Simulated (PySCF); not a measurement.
# B₂BrH₄NO: NMR shifts at several levels of theory

Aim: compute the NMR shifts of B₂BrH₄NO (`BOB(N)Br`) at several levels, and see how far they spread and what each costs.

Programs: PySCF 2.14.0, with density-fitted response routines of our own. Each step states its level of theory. These are calculated values for one molecule in the gas phase, unless marked as measured. Atoms are numbered from 0 throughout.

### Step 1. The starting structure

9 atoms, charge 0, multiplicity 1; geometry from: PBE0-D3(BJ)/def2-SVP.

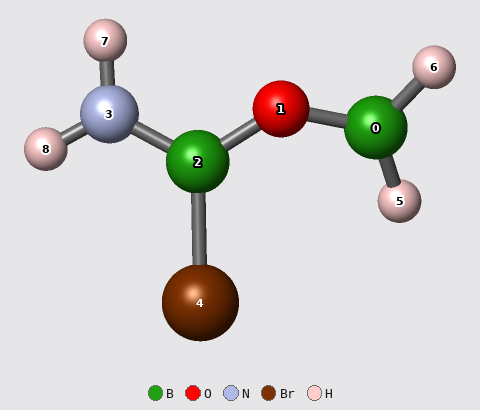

As it starts; boron green, oxygen red, nitrogen light blue, bromine brown, hydrogen pink, atoms numbered; sticks join atoms by distance.

### Step 2. Shielding tensors: HF/pcSseg-2

Job settings and geometry (Å):

```
{"job": {"kind": "nmr", "xc": "HF", "basis": "pcSseg-2", "pop": false}, "charge": 0, "multiplicity": 1}
B     -1.781016     0.600893     0.391404
O     -0.428750     0.618329     0.418410
B      0.525050    -0.229398    -0.087617
N      1.780866    -0.287474     0.505206
Br     0.161109    -1.329165    -1.644512
H     -2.374371    -0.339839    -0.085991
H     -2.352895     1.550459     0.875151
H      2.006339     0.275836     1.315258
H      2.522773    -0.883977     0.169487
```

With the program's defaults for keys left out, this is: GIAO HF/pcSseg-2 NMR shielding, non-relativistic, gas phase.

Command:

```bash
$ OMP_NUM_THREADS=1 python probes_run.py task.json out
```

The driver reads the jobs from task.json and runs them one after another.

Output:

```text
final grid: 79184 points
cycle   1  E = -2753.6108391830  dE = -5.322e-01  |g| = 7.891e-01  |ddm| = 2.032e+00
cycle   2  E = -2753.6828439856  dE = -7.200e-02  |g| = 3.742e-01  |ddm| = 4.659e-01
cycle   3  E = -2753.6996246900  dE = -1.678e-02  |g| = 7.382e-02  |ddm| = 1.637e-01
cycle   4  E = -2753.7009162052  dE = -1.292e-03  |g| = 1.762e-02  |ddm| = 6.485e-02
cycle   5  E = -2753.7010186298  dE = -1.024e-04  |g| = 5.047e-03  |ddm| = 1.883e-02
cycle   6  E = -2753.7010279257  dE = -9.296e-06  |g| = 1.277e-03  |ddm| = 5.561e-03
cycle   7  E = -2753.7010290118  dE = -1.086e-06  |g| = 4.178e-04  |ddm| = 2.198e-03
cycle   8  E = -2753.7010291318  dE = -1.199e-07  |g| = 1.433e-04  |ddm| = 7.557e-04
cycle   9  E = -2753.7010291419  dE = -1.015e-08  |g| = 4.387e-05  |ddm| = 2.152e-04
cycle  10  E = -2753.7010291429  dE = -1.005e-09  |g| = 1.028e-05  |ddm| = 7.539e-05
cycle  11  E = -2753.7010291430  dE = -5.548e-11  |g| = 2.869e-06  |ddm| = 1.883e-05
converged SCF energy = -2753.7010291430

GIAO shielding tensors (ppm)
atom      isotropic    diamagn.    paramagn.     s11        s22        s33       span
  0 B       66.185     190.586    -124.401     21.212     66.430    110.913     89.700
  1 O      130.030     397.086    -267.055     12.811     25.459    351.821    339.010
  2 B       81.869     190.594    -108.725     58.773     90.026     96.808     38.035
  3 N      190.240     318.152    -127.912    123.803    202.422    244.496    120.692
  4 Br    2670.295    3125.564    -455.269   2421.002   2629.108   2960.774    539.773
  5 H       26.488      29.569      -3.081     24.102     24.909     30.454      6.351
  6 H       26.686      29.185      -2.498     25.269     26.478     28.312      3.043
  7 H       28.309      30.501      -2.191     22.093     24.510     38.324     16.232
  8 H       28.311      29.750      -1.439     21.460     27.617     35.856     14.396
```

It took 27 s on 1 thread of Arm Neoverse V1, shared host; peak memory 1 GiB.

The references, computed at this level on geometries of the same kind, shield at (ppm): ¹H TMS 31.68, ¹⁵N NH3 260.7, ¹⁷O H2O 326.3, ¹¹B BF3·OEt2 114.5, ⁷⁹Br HBr 2623. Their shielding less the atom's gives the shift. The references are single molecules in the gas phase, so shifts against H2O, NH3, PH3, H3PO4 or CFCl3 are not on the usual liquid scales and can be off by tens of ppm. Atoms listed in one row are averaged.

```
 atoms                         environment  σ (ppm)  δ (ppm)
H5, H6     hydrogen on a boron bonded to O    26.59     5.09
H7, H8  hydrogen on a nitrogen bonded to B    28.31     3.37
    B0              boron bonded to O, 2 H     66.2     48.3
    B2            boron bonded to Br, N, O     81.9     32.6
    O1                oxygen bonded to 2 B    130.0    196.3
    N3           nitrogen bonded to B, 2 H    190.2     70.5
   Br4                 bromine bonded to B     2670      -47
```

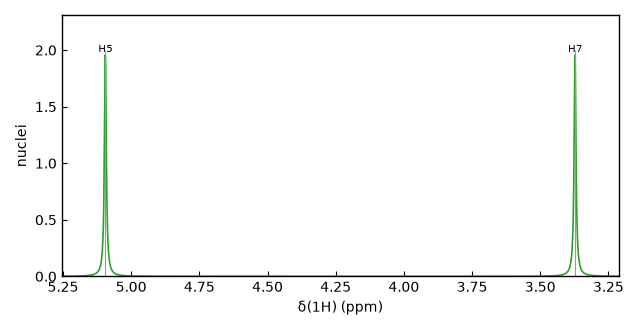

¹H lines at the computed shifts, without couplings. Lines are broadened to a width of 0.01 ppm (Lorentzian).

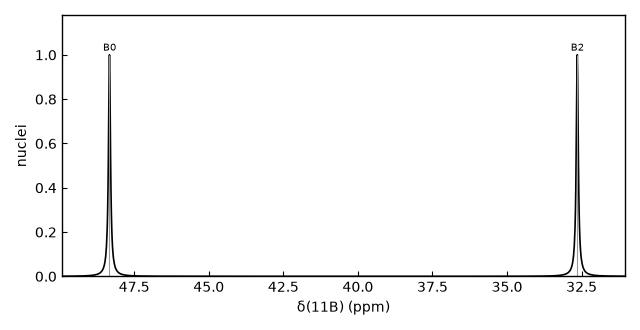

¹¹B lines at the computed shifts, without couplings. Lines are broadened to a width of 0.08 ppm (Lorentzian).

### Step 3. Shielding tensors: LDA/pcSseg-2

Settings changed since step 2:

```diff
@@ -1,2 +1,2 @@
-{"job": {"kind": "nmr", "xc": "HF", "basis": "pcSseg-2", "pop": false}, "charge": 0, "multiplicity": 1}
+{"job": {"kind": "nmr", "xc": "LDA", "basis": "pcSseg-2", "pop": false}, "charge": 0, "multiplicity": 1}
 B     -1.781016     0.600893     0.391404
```

Level: GIAO LDA/pcSseg-2 NMR shielding, non-relativistic, gas phase.

Output:

```text
coarse grid: 37880 points
cycle   1  E = -2751.2864797257  dE = -7.977e-01  |g| = 1.440e+00  |ddm| = 2.313e+00
cycle   2  E = -2750.6938537156  dE =  5.926e-01  |g| = 2.094e+00  |ddm| = 1.522e+00
cycle   3  E = -2751.3267077722  dE = -6.329e-01  |g| = 7.567e-01  |ddm| = 1.477e+00
cycle   4  E = -2751.4328685211  dE = -1.062e-01  |g| = 1.200e-01  |ddm| = 3.907e-01
cycle   5  E = -2751.4325532969  dE =  3.152e-04  |g| = 1.068e-01  |ddm| = 9.800e-02
cycle   6  E = -2751.4350174501  dE = -2.464e-03  |g| = 1.429e-02  |ddm| = 5.934e-02
cycle   7  E = -2751.4350439760  dE = -2.653e-05  |g| = 7.030e-03  |ddm| = 1.135e-02
cycle   8  E = -2751.4350569752  dE = -1.300e-05  |g| = 1.074e-03  |ddm| = 5.594e-03
cycle   9  E = -2751.4350571972  dE = -2.219e-07  |g| = 3.192e-04  |ddm| = 1.035e-03
final grid: 79184 points
cycle  10  E = -2751.4350676164  dE =  1.537e-08  |g| = 6.034e-04  |ddm| = 1.382e-03
cycle  11  E = -2751.4350674285  dE =  1.879e-07  |g| = 1.216e-03  |ddm| = 1.159e-03
cycle  12  E = -2751.4350676749  dE = -2.464e-07  |g| = 1.702e-04  |ddm| = 7.205e-04
cycle  13  E = -2751.4350676799  dE = -4.989e-09  |g| = 2.332e-05  |ddm| = 9.586e-05
cycle  14  E = -2751.4350676800  dE = -1.064e-10  |g| = 8.286e-06  |ddm| = 1.747e-05
converged SCF energy = -2751.4350676800

GIAO shielding tensors (ppm)
atom      isotropic    diamagn.    paramagn.     s11        s22        s33       span
  0 B       33.298     193.111    -159.813    -32.417     35.799     96.512    128.929
  1 O       33.188     393.933    -360.745   -143.556    -73.237    316.357    459.913
  2 B       59.806     193.399    -133.593     32.397     67.651     79.371     46.973
  3 N      165.597     317.588    -151.991     87.934    187.027    221.829    133.895
  4 Br    2445.351    3124.145    -678.793   2114.294   2416.728   2805.032    690.738
  5 H       24.595      29.138      -4.542     21.562     23.452     28.772      7.210
  6 H       24.957      28.932      -3.975     24.265     24.852     25.754      1.489
  7 H       27.214      30.079      -2.865     22.183     23.361     36.099     13.916
  8 H       27.132      29.644      -2.512     21.362     26.642     33.392     12.030
```

It took 42 s on 1 thread of Arm Neoverse V1, shared host; peak memory 0.9 GiB.

In short: δ B0 57.7, B2 31.2, O1 301.2, N3 101.1, H5 6.00, H7 3.60 ppm (means over like atoms).

### Step 4. NMR shieldings: PBE/pcSseg-2

Settings changed since step 3:

```diff
@@ -1,2 +1,2 @@
-{"job": {"kind": "nmr", "xc": "LDA", "basis": "pcSseg-2", "pop": false}, "charge": 0, "multiplicity": 1}
+{"job": {"kind": "nmr", "xc": "PBE", "basis": "pcSseg-2", "pop": false}, "charge": 0, "multiplicity": 1}
 B     -1.781016     0.600893     0.391404
```

With the program's defaults for keys left out, this is: GIAO PBE/pcSseg-2 NMR shielding, non-relativistic, gas phase.

Output:

```text
coarse grid: 37880 points
cycle   1  E = -2755.7644294790  dE = -7.782e-01  |g| = 1.366e+00  |ddm| = 2.156e+00
cycle   2  E = -2755.1897487872  dE =  5.747e-01  |g| = 2.026e+00  |ddm| = 1.559e+00
cycle   3  E = -2755.8188984470  dE = -6.291e-01  |g| = 6.835e-01  |ddm| = 1.488e+00
cycle   4  E = -2755.9060324296  dE = -8.713e-02  |g| = 1.200e-01  |ddm| = 3.617e-01
cycle   5  E = -2755.9060619881  dE = -2.956e-05  |g| = 1.004e-01  |ddm| = 9.715e-02
cycle   6  E = -2755.9082624897  dE = -2.201e-03  |g| = 1.326e-02  |ddm| = 5.694e-02
cycle   7  E = -2755.9082855362  dE = -2.305e-05  |g| = 6.226e-03  |ddm| = 1.035e-02
cycle   8  E = -2755.9082957704  dE = -1.023e-05  |g| = 1.024e-03  |ddm| = 5.045e-03
cycle   9  E = -2755.9082959717  dE = -2.013e-07  |g| = 3.173e-04  |ddm| = 1.027e-03
final grid: 79184 points
cycle  10  E = -2755.9083146719  dE = -8.371e-09  |g| = 5.490e-04  |ddm| = 1.623e-03
cycle  11  E = -2755.9083145408  dE =  1.311e-07  |g| = 1.036e-03  |ddm| = 1.069e-03
cycle  12  E = -2755.9083147210  dE = -1.802e-07  |g| = 1.523e-04  |ddm| = 6.559e-04
cycle  13  E = -2755.9083147251  dE = -4.103e-09  |g| = 2.183e-05  |ddm| = 8.495e-05
cycle  14  E = -2755.9083147252  dE = -8.549e-11  |g| = 7.690e-06  |ddm| = 1.675e-05
converged SCF energy = -2755.9083147252

GIAO shielding tensors (ppm)
atom      isotropic    diamagn.    paramagn.     s11        s22        s33       span
  0 B       40.874     193.198    -152.324    -15.041     40.568     97.096    112.137
  1 O       48.545     393.576    -345.031   -111.595    -56.492    313.721    425.316
  2 B       62.754     193.220    -130.466     37.426     69.998     80.838     43.411
  3 N      167.877     316.839    -148.962     95.432    184.851    223.349    127.917
  4 Br    2478.697    3125.155    -646.458   2163.369   2440.211   2832.511    669.142
  5 H       25.240      29.659      -4.420     22.473     23.991     29.256      6.782
  6 H       25.582      29.134      -3.552     24.871     25.605     26.271      1.400
  7 H       27.733      30.339      -2.607     22.676     23.968     36.553     13.877
  8 H       27.679      29.803      -2.124     21.877     27.273     33.887     12.010
```

Run time: 54 s. Hardware: 1 thread of Arm Neoverse V1, shared host; peak memory 0.83 GiB.

Key values: δ B0 51.8, B2 30.0, O1 279.3, N3 93.2, H5 5.77, H7 3.47 ppm (means over like atoms).

### Step 5. Shielding tensors: BLYP/pcSseg-2

Settings changed since step 4:

```diff
@@ -1,2 +1,2 @@
-{"job": {"kind": "nmr", "xc": "PBE", "basis": "pcSseg-2", "pop": false}, "charge": 0, "multiplicity": 1}
+{"job": {"kind": "nmr", "xc": "BLYP", "basis": "pcSseg-2", "pop": false}, "charge": 0, "multiplicity": 1}
 B     -1.781016     0.600893     0.391404
```

Method: GIAO BLYP/pcSseg-2 NMR shielding, non-relativistic, gas phase.

Output:

```text
coarse grid: 37880 points
cycle   1  E = -2756.3390175190  dE = -7.618e-01  |g| = 1.419e+00  |ddm| = 2.136e+00
cycle   2  E = -2755.6265803555  dE =  7.124e-01  |g| = 2.211e+00  |ddm| = 1.766e+00
cycle   3  E = -2756.4096821011  dE = -7.831e-01  |g| = 7.056e-01  |ddm| = 1.683e+00
cycle   4  E = -2756.5012769179  dE = -9.159e-02  |g| = 1.313e-01  |ddm| = 3.769e-01
cycle   5  E = -2756.5012625943  dE =  1.432e-05  |g| = 1.156e-01  |ddm| = 1.130e-01
cycle   6  E = -2756.5041359444  dE = -2.873e-03  |g| = 1.481e-02  |ddm| = 6.450e-02
cycle   7  E = -2756.5041625358  dE = -2.659e-05  |g| = 8.004e-03  |ddm| = 1.291e-02
cycle   8  E = -2756.5041792014  dE = -1.667e-05  |g| = 1.014e-03  |ddm| = 6.429e-03
cycle   9  E = -2756.5041794042  dE = -2.028e-07  |g| = 3.107e-04  |ddm| = 1.055e-03
final grid: 79184 points
cycle  10  E = -2756.5042024711  dE = -1.368e-08  |g| = 5.409e-04  |ddm| = 1.681e-03
cycle  11  E = -2756.5042023513  dE =  1.197e-07  |g| = 1.022e-03  |ddm| = 1.032e-03
cycle  12  E = -2756.5042025166  dE = -1.653e-07  |g| = 1.605e-04  |ddm| = 6.229e-04
cycle  13  E = -2756.5042025212  dE = -4.620e-09  |g| = 2.243e-05  |ddm| = 9.306e-05
cycle  14  E = -2756.5042025213  dE = -9.868e-11  |g| = 7.261e-06  |ddm| = 1.700e-05
converged SCF energy = -2756.5042025213

GIAO shielding tensors (ppm)
atom      isotropic    diamagn.    paramagn.     s11        s22        s33       span
  0 B       40.238     191.390    -151.152    -13.373     39.415     94.674    108.047
  1 O       48.881     393.349    -344.468   -107.188    -57.295    311.127    418.315
  2 B       59.808     191.779    -131.970     34.093     67.291     78.041     43.948
  3 N      165.637     315.061    -149.424     95.272    179.440    222.198    126.925
  4 Br    2464.586    3125.334    -660.748   2148.288   2409.999   2835.471    687.182
  5 H       25.557      29.673      -4.116     22.803     24.267     29.602      6.798
  6 H       25.919      29.426      -3.507     25.148     26.052     26.557      1.409
  7 H       27.978      30.633      -2.655     22.978     24.314     36.643     13.665
  8 H       27.947      30.216      -2.269     22.174     27.617     34.051     11.877
```

It took 55 s on 1 thread of Arm Neoverse V1, shared host; peak memory 0.83 GiB.

This run: δ B0 50.9, B2 31.3, O1 276.3, N3 91.9, H5 5.64, H7 3.41 ppm (means over like atoms).

### Step 6. NMR shieldings: BP86/pcSseg-2

Settings changed since step 5:

```diff
@@ -1,2 +1,2 @@
-{"job": {"kind": "nmr", "xc": "BLYP", "basis": "pcSseg-2", "pop": false}, "charge": 0, "multiplicity": 1}
+{"job": {"kind": "nmr", "xc": "BP86", "basis": "pcSseg-2", "pop": false}, "charge": 0, "multiplicity": 1}
 B     -1.781016     0.600893     0.391404
```

Level: GIAO BP86/pcSseg-2 NMR shielding, non-relativistic, gas phase.

Output:

```text
coarse grid: 37880 points
cycle   1  E = -2756.6506642895  dE = -7.723e-01  |g| = 1.364e+00  |ddm| = 2.142e+00
cycle   2  E = -2756.0819612908  dE =  5.687e-01  |g| = 2.023e+00  |ddm| = 1.484e+00
cycle   3  E = -2756.7098681158  dE = -6.279e-01  |g| = 6.712e-01  |ddm| = 1.415e+00
cycle   4  E = -2756.7937955633  dE = -8.393e-02  |g| = 1.206e-01  |ddm| = 3.570e-01
cycle   5  E = -2756.7939723292  dE = -1.768e-04  |g| = 9.899e-02  |ddm| = 9.821e-02
cycle   6  E = -2756.7961106703  dE = -2.138e-03  |g| = 1.283e-02  |ddm| = 5.569e-02
cycle   7  E = -2756.7961311651  dE = -2.049e-05  |g| = 6.437e-03  |ddm| = 1.022e-02
cycle   8  E = -2756.7961421763  dE = -1.101e-05  |g| = 1.047e-03  |ddm| = 5.173e-03
cycle   9  E = -2756.7961423799  dE = -2.036e-07  |g| = 3.314e-04  |ddm| = 1.005e-03
final grid: 79184 points
cycle  10  E = -2756.7961720984  dE = -1.005e-09  |g| = 5.751e-04  |ddm| = 1.553e-03
cycle  11  E = -2756.7961719623  dE =  1.361e-07  |g| = 1.076e-03  |ddm| = 1.067e-03
cycle  12  E = -2756.7961721495  dE = -1.871e-07  |g| = 1.596e-04  |ddm| = 6.563e-04
cycle  13  E = -2756.7961721539  dE = -4.424e-09  |g| = 2.257e-05  |ddm| = 8.745e-05
cycle  14  E = -2756.7961721540  dE = -9.459e-11  |g| = 7.716e-06  |ddm| = 1.654e-05
converged SCF energy = -2756.7961721540

GIAO shielding tensors (ppm)
atom      isotropic    diamagn.    paramagn.     s11        s22        s33       span
  0 B       42.364     192.943    -150.579    -12.206     42.008     97.291    109.497
  1 O       51.738     393.152    -341.414   -105.717    -53.254    314.186    419.903
  2 B       63.353     193.484    -130.132     38.464     70.455     81.139     42.675
  3 N      167.945     316.658    -148.713     96.069    184.999    222.766    126.697
  4 Br    2476.160    3125.221    -649.061   2160.775   2434.685   2833.019    672.244
  5 H       25.328      29.649      -4.321     22.605     24.046     29.332      6.727
  6 H       25.678      29.204      -3.527     24.951     25.716     26.366      1.415
  7 H       27.806      30.386      -2.580     22.732     24.070     36.616     13.884
  8 H       27.757      29.874      -2.117     21.949     27.362     33.959     12.010
```

Run time: 47 s. Hardware: 1 thread of Arm Neoverse V1, shared host; peak memory 1.1 GiB.

In short: δ B0 51.0, B2 30.0, O1 274.3, N3 91.3, H5 5.73, H7 3.45 ppm (means over like atoms).

### Step 7. Nuclear shieldings: OPBE/pcSseg-2

Settings changed since step 6:

```diff
@@ -1,2 +1,2 @@
-{"job": {"kind": "nmr", "xc": "BP86", "basis": "pcSseg-2", "pop": false}, "charge": 0, "multiplicity": 1}
+{"job": {"kind": "nmr", "xc": "OPBE", "basis": "pcSseg-2", "pop": false}, "charge": 0, "multiplicity": 1}
 B     -1.781016     0.600893     0.391404
```

With the program's defaults for keys left out, this is: GIAO OPBE/pcSseg-2 NMR shielding, non-relativistic, gas phase.

Output:

```text
coarse grid: 37880 points
cycle   1  E = -2757.0393212879  dE = -8.052e-01  |g| = 1.156e+00  |ddm| = 2.159e+00
cycle   2  E = -2756.6191486126  dE =  4.202e-01  |g| = 1.687e+00  |ddm| = 1.433e+00
cycle   3  E = -2757.1019041215  dE = -4.828e-01  |g| = 5.259e-01  |ddm| = 1.300e+00
cycle   4  E = -2757.1546575715  dE = -5.275e-02  |g| = 1.152e-01  |ddm| = 3.069e-01
cycle   5  E = -2757.1558638988  dE = -1.206e-03  |g| = 7.641e-02  |ddm| = 8.933e-02
cycle   6  E = -2757.1571520770  dE = -1.288e-03  |g| = 9.932e-03  |ddm| = 4.543e-02
cycle   7  E = -2757.1571680430  dE = -1.597e-05  |g| = 5.634e-03  |ddm| = 1.056e-02
cycle   8  E = -2757.1571758995  dE = -7.857e-06  |g| = 9.169e-04  |ddm| = 4.451e-03
final grid: 79184 points
cycle   9  E = -2757.1572336100  dE =  1.824e-07  |g| = 1.485e-03  |ddm| = 2.884e-03
cycle  10  E = -2757.1572325999  dE =  1.010e-06  |g| = 2.652e-03  |ddm| = 2.457e-03
cycle  11  E = -2757.1572340723  dE = -1.472e-06  |g| = 2.000e-04  |ddm| = 1.549e-03
cycle  12  E = -2757.1572340812  dE = -8.952e-09  |g| = 4.313e-05  |ddm| = 1.434e-04
cycle  13  E = -2757.1572340816  dE = -4.106e-10  |g| = 8.302e-06  |ddm| = 3.303e-05
converged SCF energy = -2757.1572340816

GIAO shielding tensors (ppm)
atom      isotropic    diamagn.    paramagn.     s11        s22        s33       span
  0 B       49.003     195.764    -146.761     -2.479     48.289    101.199    103.677
  1 O       70.840     395.306    -324.466    -74.625    -30.549    317.694    392.319
  2 B       70.110     194.762    -124.652     47.364     76.471     86.496     39.133
  3 N      175.496     319.397    -143.900    106.423    192.275    227.791    121.368
  4 Br    2512.941    3127.428    -614.487   2201.491   2485.904   2851.428    649.937
  5 H       25.371      30.163      -4.792     22.826     24.074     29.211      6.385
  6 H       25.653      28.900      -3.247     24.960     25.590     26.410      1.450
  7 H       27.766      30.062      -2.296     22.532     23.961     36.804     14.272
  8 H       27.710      29.168      -1.458     21.765     27.245     34.119     12.354
```

Wall time 52 s (1 thread of Arm Neoverse V1, shared host); peak memory 0.85 GiB.

This run: δ B0 48.7, B2 27.6, O1 258.4, N3 87.3, H5 5.69, H7 3.46 ppm (means over like atoms).

### Step 8. Nuclear shieldings: KT2/pcSseg-2

Settings changed since step 7:

```diff
@@ -1,2 +1,2 @@
-{"job": {"kind": "nmr", "xc": "OPBE", "basis": "pcSseg-2", "pop": false}, "charge": 0, "multiplicity": 1}
+{"job": {"kind": "nmr", "xc": "KT2", "basis": "pcSseg-2", "pop": false}, "charge": 0, "multiplicity": 1}
 B     -1.781016     0.600893     0.391404
```

Level: GIAO KT2/pcSseg-2 NMR shielding, non-relativistic, gas phase.

Output:

```text
coarse grid: 37880 points
cycle   1  E = -2769.0987781795  dE = -7.130e-01  |g| = 1.051e+00  |ddm| = 2.077e+00
cycle   2  E = -2768.4862925989  dE =  6.125e-01  |g| = 1.901e+00  |ddm| = 1.622e+00
cycle   3  E = -2769.2074978100  dE = -7.212e-01  |g| = 3.808e-01  |ddm| = 1.432e+00
cycle   4  E = -2769.2331285031  dE = -2.563e-02  |g| = 1.681e-01  |ddm| = 3.073e-01
cycle   5  E = -2769.2386267782  dE = -5.498e-03  |g| = 5.682e-02  |ddm| = 1.161e-01
cycle   6  E = -2769.2392940388  dE = -6.673e-04  |g| = 1.463e-02  |ddm| = 4.536e-02
cycle   7  E = -2769.2393454416  dE = -5.140e-05  |g| = 6.079e-03  |ddm| = 1.609e-02
cycle   8  E = -2769.2393510779  dE = -5.636e-06  |g| = 1.304e-03  |ddm| = 4.485e-03
final grid: 79184 points
cycle   9  E = -2769.2393692098  dE =  7.479e-07  |g| = 2.135e-03  |ddm| = 3.122e-03
cycle  10  E = -2769.2393667145  dE =  2.495e-06  |g| = 3.716e-03  |ddm| = 4.663e-03
cycle  11  E = -2769.2393704549  dE = -3.740e-06  |g| = 2.960e-04  |ddm| = 2.956e-03
cycle  12  E = -2769.2393704696  dE = -1.469e-08  |g| = 5.267e-05  |ddm| = 2.179e-04
cycle  13  E = -2769.2393704702  dE = -5.980e-10  |g| = 7.185e-06  |ddm| = 3.036e-05
converged SCF energy = -2769.2393704702

GIAO shielding tensors (ppm)
atom      isotropic    diamagn.    paramagn.     s11        s22        s33       span
  0 B       49.938     193.205    -143.268     -1.035     50.907     99.940    100.975
  1 O       57.819     391.456    -333.637    -94.134    -42.919    310.510    404.644
  2 B       70.404     194.225    -123.822     48.427     76.043     86.741     38.313
  3 N      173.361     315.230    -141.869    105.004    186.619    228.459    123.455
  4 Br    2514.669    3129.548    -614.879   2219.539   2466.840   2857.627    638.088
  5 H       25.425      29.533      -4.109     22.977     23.980     29.317      6.340
  6 H       25.778      28.645      -2.867     24.919     25.749     26.667      1.748
  7 H       27.760      30.357      -2.597     22.546     23.794     36.940     14.394
  8 H       27.737      29.815      -2.078     21.830     27.198     34.183     12.353
```

It took 40 s on 1 thread of Arm Neoverse V1, shared host; peak memory 0.91 GiB.

This run: δ B0 48.4, B2 27.9, O1 266.5, N3 86.8, H5 5.58, H7 3.43 ppm (means over like atoms).

[end of part 1 of 2]
